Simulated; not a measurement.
# CaZrN2: a trial structure relaxed, part 3 of 3

Aim: relax a trial structure of CaZrN2 and see where it ends, then test the end with a random kick.

DFT PBE, scalar-relativistic, plane waves, PAW. The steps go on from the part before.

**8. Random kick, then relaxation**

Atoms are moved at random (σ = 0.15 Å a coordinate) and the cell is strained at random (σ = 1.5 % a component).

input.yaml reads:

```yaml
crystal:
  lattice:
    - [-3.165354642, -0.0037096368, 0.035594232]
    - [0.0659540263, -0.0259248027, -5.9758829384]
    - [-0.0074192735, -6.3833133853, -0.0279823232]
  atoms:
    - { symbol: Ca, position: [0.5529630314, 0.5194228428, 0.7327907691] }
    - { symbol: Ca, position: [0.4010250293, 0.4932470955, 0.2692512072] }
    - { symbol: Zr, position: [1.0403066763, -0.030930023, 0.5194784215] }
    - { symbol: Zr, position: [0.0318008925, 0.0273327038, -0.0412859109] }
    - { symbol: "N", position: [0.5915228369, 0.8709631961, 0.7888486858] }
    - { symbol: "N", position: [0.4618815636, 0.8626331685, 0.2181890285] }
    - { symbol: "N", position: [0.4637428331, 0.1362018727, 0.7752110092] }
    - { symbol: "N", position: [0.4567571368, 0.1211291436, 0.2375167895] }
basis:
  ecutwfc: 420
kpoints:
  mp_grid: { grid: [6, 4, 4] }
hamiltonian:
  xc: pbe
scf:
  occupations: { method: gaussian, width: 0.2 }
  lower_state_search: "off"
output:
  forces: true
  stress: true
  eigenvalues: true
relax:
  adjacent_minimum: "off"
  f_tol: 0.025
  max_steps: 60
  cell: { stress_tol: 0.25 }
```

Started as:

```bash
> dft run input.yaml --threads 1 --pin off --max-ram 2560MiB --backend cpu --events-out ev --progress --plain --runs-dir out
```

What it wrote:

```text
Warning: RAYON_NUM_THREADS=1 ignored (pool sized by the plan → 1); use --threads N
Engine: dft, x86_64-unknown-linux-gnu
Pseudopotentials: kind: paw
Pseudopotential: Ca, paw, valence charge 10, recommended cutoff 420 eV (normal), Ca.paw
Pseudopotential: Zr, paw, valence charge 12, recommended cutoff 420 eV (normal), Zr.paw
Pseudopotential: N, paw, valence charge 5, recommended cutoff 420 eV (normal), N.paw
Functional definition: PBE
  parameter kappa = 0.804
  parameter beta = 0.06672455060314922
  exchange = pbe_x(kappa = kappa, mu = beta*pi^2/3)
  correlation = pbe_c(beta = beta)
Crystal: 8 atoms, lattice volume = 120.728 Å³
Basis set: ecut = 420 eV, 2359 PW (Γ), exchange–correlation on 48×80×90 points (8 copies of the dense FFT grid, shifted against one another)
Bands: 40, of which v1, the nominal top of the filled ones, is band 32 counted from 1 (31 counted from 0)
Symmetry: 1 space group operations
Space group: P1 (ITA 1), of the structure as read, at distance tolerance 4.9e-5 Å
k-points: 52 of 96 (time reversal used)
Non-local potential: Ca, projectors of the file, l = 0: 3, l = 1: 2, l = 2: 2
Non-local potential: Zr, projectors of the file, l = 0: 3, l = 1: 2, l = 2: 2, l = 3: 2
Non-local potential: N, projectors of the file, l = 0: 2, l = 1: 2, l = 2: 1
PAW form: soft (Blöchl's): semilocal exchange-correlation on the pseudo side does not see the compensation charge
PAW one-centre angular grid: Ca, 110 points (default); XC on 64 Gauss nodes
PAW one-centre angular grid: Zr, 590 points (default); XC on 64 Gauss nodes
PAW one-centre angular grid: N, 110 points (default); XC on 64 Gauss nodes
Initial density: superposition of atomic densities (neutral atoms: chi_scale 0, normalization atom), corrected by the library's trained network
Initial wavefunctions: pseudopotential atomic-orbital guess
Functional: x = pbe(κ = 0.804, μ = 0.2195149727645171), c = pbe(β = 0.06672455060314922)
SCF iter   1: F=—  HF=-13539.552677 eV  |F-HF|=—  |Δ(HF+E_count)|=         —  Δρ=9.05e-3  dr2=1.45e-1  ethr=1.77e-3  ⟨swp⟩=8.8  Hψ=10302  notcnv=0
preconditioner: auto → Kerker (q_TF=auto, 2.454 Å⁻¹)  [metal: Δε(μ)=0.010 eV  Ē_g=12.849 eV  σ=0.200 eV  W_gap=0.03  n_scr=34 (ndim 8)  ℏωp=22.4 eV  f_vac=0.000  D(μ)=3.93/eV (n_scr^D=30)]
SCF iter   2: F=—  HF=-13539.540182 eV  |F-HF|=—  |Δ(HF+E_count)|=   1.25e-2  Δρ=4.46e-3  dr2=4.73e-2  ethr=2.26e-4  ⟨swp⟩=1.0  Hψ=2496  notcnv=0
SCF iter   3: F=—  HF=-13539.533971 eV  |F-HF|=—  |Δ(HF+E_count)|=   6.21e-3  Δρ=1.05e-3  dr2=3.13e-3  ethr=7.39e-5  ⟨swp⟩=2.0  Hψ=2177  notcnv=0
SCF iter   4: F=—  HF=-13539.533410 eV  |F-HF|=—  |Δ(HF+E_count)|=   5.60e-4  Δρ=3.55e-4  dr2=3.55e-4  ethr=4.89e-6  ⟨swp⟩=2.8  Hψ=2847  notcnv=0
SCF iter   5: F=—  HF=-13539.533368 eV  |F-HF|=—  |Δ(HF+E_count)|=   4.21e-5  Δρ=1.07e-4  dr2=2.37e-5  ethr=5.55e-7  ⟨swp⟩=2.0  Hψ=2275  notcnv=0
SCF iter   6: F=—  HF=-13539.533219 eV  |F-HF|=—  |Δ(HF+E_count)|=   1.49e-4  Δρ=3.43e-5  dr2=3.18e-6  ethr=3.71e-8  ⟨swp⟩=2.0  Hψ=3095  notcnv=0
SCF iter   7: F=—  HF=-13539.533219 eV  |F-HF|=—  |Δ(HF+E_count)|=   1.73e-7  Δρ=1.27e-5  dr2=3.66e-7  ethr=4.96e-9  ⟨swp⟩=2.0  Hψ=2612  notcnv=0
SCF iter   8: F=-13539.533219 eV  HF=-13539.533219 eV  |F-HF|=2.75e-8  |Δ(HF+E_count)|=   5.24e-8  Δρ=4.10e-6  dr2=4.89e-8  ethr=1.56e-10  ⟨swp⟩=10.0  Hψ=8931  notcnv=0
SCF 1 converged in 8 iterations: F = -13539.533219 eV  dr2 = 4.89e-8
relax step   1: F+E_penalty+E_count = -13539.53321912 eV  Δ(F+E_penalty+E_count) = +0.000e0 eV  max|allowed force component| = 7.827e0 eV/Å  Δτ_max = 0.0000 Å  P = +8.616 GPa  Ω = 120.728 Å³  (8 SCF iters, dr2 threshold 1.00e-7 eV, accepted)
Crystal: 8 atoms, lattice volume = 123.628 Å³
Basis set: ecut = 420 eV, 2425 PW (Γ), exchange–correlation on 48×80×90 points (8 copies of the dense FFT grid, shifted against one another)
Initial density: handed on by an earlier stage of this run
Initial wavefunctions: those handed on with the density
SCF iter   1: F=—  HF=-13542.406363 eV  |F-HF|=—  |Δ(HF+E_count)|=         —  Δρ=3.50e-2  dr2=4.08e0  ethr=3.10e-3  ⟨swp⟩=8.6  Hψ=10261  notcnv=0
preconditioner: auto → Kerker (q_TF=auto, 2.445 Å⁻¹)  [metal: Δε(μ)=0.104 eV  Ē_g=8.056 eV  σ=0.200 eV  W_gap=0.29  n_scr=34 (ndim 8)  ℏωp=18.3 eV  f_vac=0.000  D(μ)=2.69/eV (n_scr^D=12)]
SCF iter   2: F=—  HF=-13541.913440 eV  |F-HF|=—  |Δ(HF+E_count)|=   4.93e-1  Δρ=1.48e-2  dr2=9.78e-1  ethr=3.10e-3  ⟨swp⟩=2.0  Hψ=3222  notcnv=0  defer=109
SCF iter   3: F=—  HF=-13541.756185 eV  |F-HF|=—  |Δ(HF+E_count)|=   1.57e-1  Δρ=5.95e-3  dr2=2.32e-1  ethr=1.53e-3  ⟨swp⟩=1.6  Hψ=2018  notcnv=0  defer=109
SCF iter   4: F=—  HF=-13541.705586 eV  |F-HF|=—  |Δ(HF+E_count)|=   5.06e-2  Δρ=2.52e-3  dr2=1.73e-2  ethr=3.62e-4  ⟨swp⟩=2.0  Hψ=2318  notcnv=0  defer=109
SCF iter   5: F=—  HF=-13541.702465 eV  |F-HF|=—  |Δ(HF+E_count)|=   3.12e-3  Δρ=1.61e-3  dr2=4.18e-3  ethr=2.71e-5  ⟨swp⟩=2.0  Hψ=3112  notcnv=0  defer=108
SCF iter   6: F=—  HF=-13541.701945 eV  |F-HF|=—  |Δ(HF+E_count)|=   5.20e-4  Δρ=5.45e-4  dr2=6.48e-4  ethr=6.53e-6  ⟨swp⟩=2.0  Hψ=2789  notcnv=0  defer=108
SCF iter   7: F=—  HF=-13541.701864 eV  |F-HF|=—  |Δ(HF+E_count)|=   8.09e-5  Δρ=1.79e-4  dr2=7.89e-5  ethr=1.01e-6  ⟨swp⟩=2.0  Hψ=2659  notcnv=0  defer=108
SCF iter   8: F=—  HF=-13541.701861 eV  |F-HF|=—  |Δ(HF+E_count)|=   3.50e-6  Δρ=6.27e-5  dr2=8.47e-6  ethr=1.23e-7  ⟨swp⟩=2.0  Hψ=2572  notcnv=0  defer=108
SCF iter   9: F=—  HF=-13541.701861 eV  |F-HF|=—  |Δ(HF+E_count)|=   5.20e-8  Δρ=4.84e-5  dr2=2.81e-6  ethr=1.32e-8  ⟨swp⟩=2.0  Hψ=2767  notcnv=0  defer=108
SCF iter  10: F=-13541.701860 eV  HF=-13541.701860 eV  |F-HF|=1.88e-7  |Δ(HF+E_count)|=   4.20e-7  Δρ=1.25e-5  dr2=3.32e-7  ethr=1.25e-9  ⟨swp⟩=11.4  Hψ=9801  notcnv=0
SCF 2 converged in 10 iterations: F = -13541.701860 eV  dr2 = 3.32e-7
relax step   2: F+E_penalty+E_count = -13541.70186022 eV  Δ(F+E_penalty+E_count) = -2.169e0 eV  max|allowed force component| = 1.907e0 eV/Å  Δτ_max = 0.1948 Å  P = -0.773 GPa  Ω = 123.628 Å³  energy of the carried Pulay correction = -5.772e-3 eV  (10 SCF iters, dr2 threshold 8.00e-7 eV, accepted)
Crystal: 8 atoms, lattice volume = 118.831 Å³
Basis set: ecut = 420 eV, 2345 PW (Γ), exchange–correlation on 48×80×90 points (8 copies of the dense FFT grid, shifted against one another)
iter 1 solved again at ethr=9.57e-4 eV; its pass at ethr=3.10e-3 eV (dr2=6.12e-1 eV) is discarded
SCF iter   1: F=—  HF=-13542.529137 eV  |F-HF|=—  |Δ(HF+E_count)|=         —  Δρ=2.14e-2  dr2=6.23e-1  ethr=9.57e-4  ⟨swp⟩=1.0  Hψ=12725  notcnv=0
preconditioner: auto → Kerker (q_TF=auto, 2.461 Å⁻¹)  [metal: Δε(μ)=0.061 eV  Ē_g=13.311 eV  σ=0.200 eV  W_gap=0.17  n_scr=34 (ndim 8)  ℏωp=22.6 eV  f_vac=0.000  D(μ)=2.63/eV (n_scr^D=12)]
SCF iter   2: F=—  HF=-13542.449438 eV  |F-HF|=—  |Δ(HF+E_count)|=   7.97e-2  Δρ=1.14e-2  dr2=1.94e-1  ethr=9.57e-4  ⟨swp⟩=1.1  Hψ=2086  notcnv=0
SCF iter   3: F=—  HF=-13542.415285 eV  |F-HF|=—  |Δ(HF+E_count)|=   3.42e-2  Δρ=4.82e-3  dr2=4.06e-2  ethr=3.03e-4  ⟨swp⟩=2.0  Hψ=2648  notcnv=0
SCF iter   4: F=—  HF=-13542.406953 eV  |F-HF|=—  |Δ(HF+E_count)|=   8.33e-3  Δρ=1.29e-3  dr2=4.36e-3  ethr=6.35e-5  ⟨swp⟩=2.0  Hψ=2971  notcnv=0
SCF iter   5: F=—  HF=-13542.406181 eV  |F-HF|=—  |Δ(HF+E_count)|=   7.72e-4  Δρ=5.16e-4  dr2=4.58e-4  ethr=6.82e-6  ⟨swp⟩=2.1  Hψ=2490  notcnv=0
SCF iter   6: F=—  HF=-13542.406475 eV  |F-HF|=—  |Δ(HF+E_count)|=   2.94e-4  Δρ=2.45e-4  dr2=9.14e-5  ethr=7.15e-7  ⟨swp⟩=2.0  Hψ=2821  notcnv=0
SCF iter   7: F=—  HF=-13542.406464 eV  |F-HF|=—  |Δ(HF+E_count)|=   1.12e-5  Δρ=8.04e-5  dr2=1.02e-5  ethr=1.43e-7  ⟨swp⟩=2.0  Hψ=2822  notcnv=0
SCF iter   8: F=—  HF=-13542.406464 eV  |F-HF|=—  |Δ(HF+E_count)|=   2.41e-8  Δρ=2.27e-5  dr2=9.89e-7  ethr=1.60e-8  ⟨swp⟩=2.0  Hψ=2789  notcnv=0
SCF iter   9: F=-13542.406464 eV  HF=-13542.406464 eV  |F-HF|=2.35e-7  |Δ(HF+E_count)|=   3.67e-8  Δρ=1.66e-5  dr2=3.34e-7  ethr=1.25e-9  ⟨swp⟩=9.7  Hψ=9102  notcnv=0
SCF 3 converged in 9 iterations: F = -13542.406464 eV  dr2 = 3.34e-7
relax step   3: F+E_penalty+E_count = -13542.40646372 eV  Δ(F+E_penalty+E_count) = -7.046e-1 eV  max|allowed force component| = 5.966e-1 eV/Å  Δτ_max = 0.2000 Å  P = +2.425 GPa  Ω = 118.831 Å³  energy of the carried Pulay correction = +3.850e-3 eV  (9 SCF iters, dr2 threshold 8.00e-7 eV, accepted)
[... 12 lines left out ...]
relax step   4: F+E_penalty+E_count = -13542.51927371 eV  Δ(F+E_penalty+E_count) = -1.128e-1 eV  max|allowed force component| = 5.274e-2 eV/Å  Δτ_max = 0.1590 Å  P = -0.509 GPa  Ω = 120.952 Å³  energy of the carried Pulay correction = -4.510e-4 eV  (8 SCF iters, dr2 threshold 8.00e-7 eV, accepted)
[... 11 lines left out ...]
relax step   5: F+E_penalty+E_count = -13542.52576218 eV  Δ(F+E_penalty+E_count) = -6.488e-3 eV  max|allowed force component| = 7.456e-3 eV/Å  Δτ_max = 0.0125 Å  P = +0.048 GPa  Ω = 120.374 Å³  energy of the carried Pulay correction = +7.142e-4 eV  (6 SCF iters, dr2 threshold 8.00e-7 eV, accepted)
[... 9 lines left out ...]
relax step   6: F+E_penalty+E_count = -13542.52590147 eV  Δ(F+E_penalty+E_count) = -1.393e-4 eV  max|allowed force component| = 2.968e-3 eV/Å  Δτ_max = 0.0024 Å  P = -0.042 GPa  Ω = 120.446 Å³  energy of the carried Pulay correction = +5.694e-4 eV  (5 SCF iters, dr2 threshold 1.98e-7 eV, accepted)
Initial wavefunctions: pseudopotential atomic-orbital guess (no wavefunctions were taken with the density)
iter 1 solved again at ethr=1.25e-6 eV; its pass at ethr=3.10e-3 eV (dr2=8.00e-4 eV) is discarded
SCF iter   1: F=—  HF=-13542.525963 eV  |F-HF|=—  |Δ(HF+E_count)|=         —  Δρ=8.35e-5  dr2=8.69e-7  ethr=1.25e-6  ⟨swp⟩=3.4  Hψ=14727  notcnv=0
eigensolver tolerance schedule: the retry pair's looser diagonalisation over-reported the residual by 919.54 of it (diagonalisation noise at 0.59 of the residual, at the tolerance the schedule requests for it); recorded, not acted on — ethr = c·dr2/N_el stays at c = 1.0e-1
preconditioner: auto → Kerker (q_TF=auto, 2.455 Å⁻¹)  [metal: Δε(μ)=0.075 eV  Ē_g=13.293 eV  σ=0.200 eV  W_gap=0.21  n_scr=38 (ndim 8)  ℏωp=22.4 eV  f_vac=0.000  D(μ)=2.18/eV (n_scr^D=8)]
SCF iter   2: F=—  HF=-13542.526522 eV  |F-HF|=—  |Δ(HF+E_count)|=   5.59e-4  Δρ=4.35e-5  dr2=2.45e-7  ethr=1.36e-9  ⟨swp⟩=2.8  Hψ=3932  notcnv=0
SCF iter   3: F=—  HF=-13542.526523 eV  |F-HF|=—  |Δ(HF+E_count)|=   1.37e-6  Δρ=9.36e-6  dr2=7.08e-8  ethr=3.83e-10  ⟨swp⟩=2.0  Hψ=2904  notcnv=0
SCF iter   4: F=—  HF=-13542.526523 eV  |F-HF|=—  |Δ(HF+E_count)|=   1.81e-8  Δρ=2.28e-6  dr2=3.20e-9  ethr=1.11e-10  ⟨swp⟩=2.0  Hψ=2711  notcnv=0
SCF iter   5: F=-13542.526523 eV  HF=-13542.526523 eV  |F-HF|=3.49e-10  |Δ(HF+E_count)|=   2.27e-9  Δρ=1.28e-6  dr2=1.43e-9  ethr=3.13e-12  ⟨swp⟩=5.7  Hψ=7085  notcnv=0
SCF 7 converged in 5 iterations: F = -13542.526523 eV  dr2 = 1.43e-9
relax step   7: F+E_penalty+E_count = -13542.52652300 eV  Δ(F+E_penalty+E_count) = -6.215e-4 eV  max|allowed force component| = 3.120e-3 eV/Å  Δτ_max = 0.0000 Å  P = -0.061 GPa  Ω = 120.446 Å³  stress off target by 2.27e-1 GPa  SCF on the basis re-selected at this cell (its energy is not comparable with the rows above)  (5 SCF iters)
basis re-selected at this cell: Δ(F+E_penalty+E_count) = -6.215e-4 eV, ΔP = -0.019 GPa vs the last step (what re-selecting the basis moved, of the pressure what is left beyond the Pulay correction that the steps carried, after the strain that the cell walked since its last selection, with what the two solves' SCF thresholds leave and, on support functions, any second-order correction that the steps lacked; it is no measure of the basis error at this ecutwfc). This SCF's stress stands 2.27e-1 GPa from its target on what of the cell is left free (relax.cell.stress_tol is 2.50e-1 GPa) and its largest allowed force component is 3.12e-3 eV/Å (relax.f_tol is 2.50e-2 eV/Å): within both
SCF converged after 5 iterations
Free energy (F): -13542.526523 eV
Harris-Foulkes:  -13542.526523 eV  (|F-HF|=3.49e-10)
Internal energy: -13542.482901 eV  (E = F + TS)
E sigma→0 (E₀):  -13542.504712 eV
Entropy (-TS):   -0.043622 eV (-5.453 meV/atom)
Fermi energy:    11.503690 eV
--- Per-component energies (eV) ---
  E_band       = -425.503019
  E_kinetic    = 1751.737086
  E_local      = -3900.865491  (includes V_loc(G=0)·N_el)
  E_nonlocal   = 467.543828
  E_hartree    = 1327.295887
  E_xc         = -842.169024
  E_vxc        = -1035.344296  (∫ρ·V_xc dr)
  E_paw        = -8131.492697  (= ΣΔE_a)
  E_vpaw       = -363.166994  (= ΣTr[D̂ρ^β])
  E_aug_tail   = 0.000421  (compensation charges beyond the density's cutoff)
  E_ewald      = -4214.532911
  E_smearing   = -0.043622  (= −TS)
  E_closure    = -0.000000  (closes the sum)
  Σ components = -13542.526523   (vs F -13542.526523, Δ=0.00e0)
--- Forces (eV/Å), atoms counted from 1 ---
  atom   1  Ca     0.00085493     0.00064818    -0.00083057
  atom   2  Ca    -0.00054369    -0.00055197     0.00030075
  atom   3  Zr     0.00012755    -0.00140124    -0.00046496
  atom   4  Zr     0.00001806     0.00166165     0.00010230
  atom   5  N      0.00045810    -0.00006825    -0.00228753
  atom   6  N     -0.00158612     0.00091941    -0.00213043
  atom   7  N     -0.00047773    -0.00093698     0.00219063
  atom   8  N      0.00114548    -0.00027392     0.00312000
  max |Σ_I F_I| component: 3.41e-6 eV/Å
--- Stress (GPa, compression-positive) ---
        0.049924      -0.008250       0.035180
       -0.008250      -0.011204      -0.012055
        0.035181      -0.012055      -0.222444
  P = ⅓ Tr σ = -0.0612 GPa (-0.612 kbar)
--- Band table (eV; the first three rows and the last of 52) ---
  k-point 0: bands = ["-37.8012", "-37.7401", "-29.0028", "-28.9425", "-16.5866", "-15.7332", "-15.6992", "-15.6975", "-15.6364", "-15.5952", "-10.4003", "-10.1387", "-10.0801", "-9.8702", "-9.8682", "-9.8221", "-8.3431", "-7.1163", "0.2130", "0.4228", "3.6433", "4.5756", "4.9553", "5.3644", "6.9055", "6.9290", "9.0305", "9.5114", "9.8269", "9.8730", "9.9161", "11.1245", "11.3161", "12.9462", "13.5165", "13.7167", "14.0219", "14.1988", "14.2268", "14.7038"]
  k-point 1: bands = ["-37.7923", "-37.7491", "-28.9941", "-28.9514", "-16.4688", "-15.8435", "-15.7192", "-15.6827", "-15.6508", "-15.6104", "-10.3254", "-10.1301", "-10.0887", "-9.9494", "-9.8632", "-9.8292", "-8.1580", "-7.2942", "0.2459", "0.3942", "3.9846", "4.6537", "5.1818", "5.2729", "6.2618", "6.5347", "9.1337", "9.7553", "9.9866", "10.0189", "10.2207", "10.9097", "10.9903", "13.1003", "13.6291", "13.6670", "13.8758", "14.2529", "14.6891", "14.8458"]
  k-point 2: bands = ["-37.7708", "-37.7708", "-28.9729", "-28.9728", "-16.1693", "-16.1690", "-15.6852", "-15.6852", "-15.6468", "-15.6467", "-10.1406", "-10.1404", "-10.1095", "-10.1094", "-9.8463", "-9.8462", "-7.7227", "-7.7225", "0.3219", "0.3226", "4.6839", "4.6840", "5.2745", "5.2749", "5.7912", "5.7921", "9.4161", "9.4164", "10.4290", "10.4299", "10.4411", "10.4415", "11.7153", "11.7166", "13.5544", "13.5545", "14.3260", "14.3262", "14.9813", "14.9816"]
  k-point 51: bands = ["-37.7145", "-37.7144", "-28.9159", "-28.9158", "-16.4027", "-16.4026", "-15.9286", "-15.9282", "-15.6021", "-15.6021", "-10.3454", "-10.3453", "-10.1066", "-10.1064", "-10.0765", "-10.0763", "-7.4847", "-7.4845", "-0.0465", "-0.0457", "4.6532", "4.6535", "5.3699", "5.3700", "6.5991", "6.5995", "8.3641", "8.3651", "9.0345", "9.0354", "11.9411", "11.9416", "12.3538", "12.3542", "14.8242", "14.8246", "15.2660", "15.2667", "15.3615", "15.3625"]
--- Relaxed structure (6 steps of the walk, 6 accepted, 1 SCFs on fresh bases) ---
  F+E_penalty+E_count = -13542.52652300 eV   max|allowed force component| = 3.120e-3 eV/Å   (the final SCF, on the basis selected at the relaxed cell)
  cell:  # Å, volume = 120.4456 Å³
    - [-3.19670119270355, -0.00012462107637214287, 0.0024541260198157056]
    - [0.004737636688325532, -0.0018040975726498869, -5.914105572884388]
    - [-0.0002782544257410651, -6.370889779610013, -0.001978900106092883]
  atoms:
    - { symbol: Ca, position: [0.5004241279050514, 0.4999659658838164, 0.7500155171517922] }
    - { symbol: Ca, position: [0.4996288700051338, 0.500029868941592, 0.249994001508544] }
    - { symbol: Zr, position: [0.9999964847924768, -2.464315576564905e-5, 0.49998654855749225] }
    - { symbol: Zr, position: [-7.527076316009933e-6, 1.2638908161294947e-5, 1.4472488492295804e-5] }
    - { symbol: N, position: [0.4997559442781523, 0.8780350192533484, 0.7500677540707358] }
    - { symbol: N, position: [0.4995165657141683, 0.8780904183195408, 0.2500873255010646] }
    - { symbol: N, position: [0.5002476436098376, 0.12191403821867948, 0.7499136754708114] }
    - { symbol: N, position: [0.5004378906714951, 0.1219766936306277, 0.24992070515106699] }
```

Run time: 4.2 min. Hardware: 1 thread of Intel Xeon Platinum 8259CL at 2.50GHz (Skylake/Cascade Lake), shared host; peak memory 0.53 GiB.

Relaxation path:

```csv
step,energy from step 1 (eV/cell),largest force component (eV/Å),pressure (GPa),volume (Å³)
1,0.0000,7.8270,8.62,120.73
2,-2.1686,1.9074,-0.77,123.63
3,-2.8732,0.5966,2.43,118.83
4,-2.9861,0.0527,-0.51,120.95
5,-2.9925,0.0075,0.05,120.37
6,-2.9927,0.0030,-0.04,120.45
7,-2.9933,0.0031,-0.06,120.45
```

Step 1 is the start. Step 7 repeats the geometry before it on a plane-wave basis chosen anew for that cell, so its energy need not be comparable with the rows above.

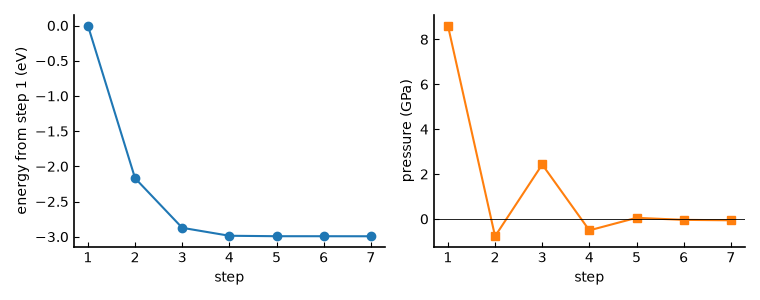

Energy and pressure along the relaxation.

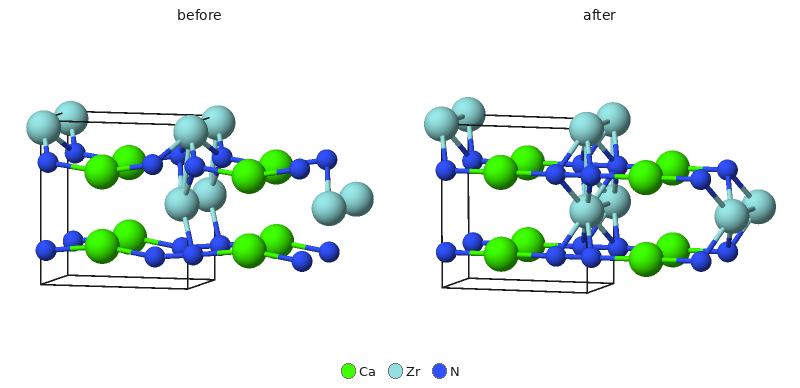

The structure before (left) and after (right) the relaxation, drawn at the same scale.

|  | before | after | change |
| --- | --- | --- | --- |
| a (Å) | 3.166 | 3.197 | +1.0 % |
| b (Å) | 5.976 | 5.914 | -1.0 % |
| c (Å) | 6.383 | 6.371 | -0.2 % |
| α (°) | 89.50 | 89.96 | +0.5 % |
| β (°) | 89.87 | 90.00 | +0.1 % |
| γ (°) | 91.28 | 90.09 | -1.3 % |
| volume (Å³/atom) | 15.09 | 15.06 | -0.2 % |
| shortest distance (Å) | 1.551 | 1.442 | -7.0 % |
| space group (0.01 Å) | P1 | P2/m | changed |

Change from the reference: -0.1 meV/atom, +0.1 % in volume. At a tolerance of 0.1 Å, which suits this loose relaxation, its space group is P4/mmm.

**9. Summary of results**

This closing draws on all 3 parts. Changes of volume or cell count from the first structure of part 1.

| quantity | value |
| --- | --- |
| symmetry at the end (tolerance 0.05 Å) | space group P4/mmm (No. 123) |
| conventional cell | a = 3.190 Å, b = 3.190 Å, c = 5.912 Å, α = 90.00°, β = 90.00°, γ = 90.00° |
| volume | 15.04 Å³/atom |
| energy over the elements (uncorrected; H, N, O, F and Cl as molecules) | -0.63 eV/atom |
| gap on the mesh | none (metal) |

The space group P4/mmm (No. 123) is kept, and the volume per atom shrinks by 8.7 % from the first guess. It lies below the elements, which doesn't yet make it stable: competing phases were not computed in this session. The kicked cell came back to the same energy, so the end is stable against the distortions that fit this cell and this draw; modes that don't fit the cell aren't tested. Other magnetic orders were not searched.
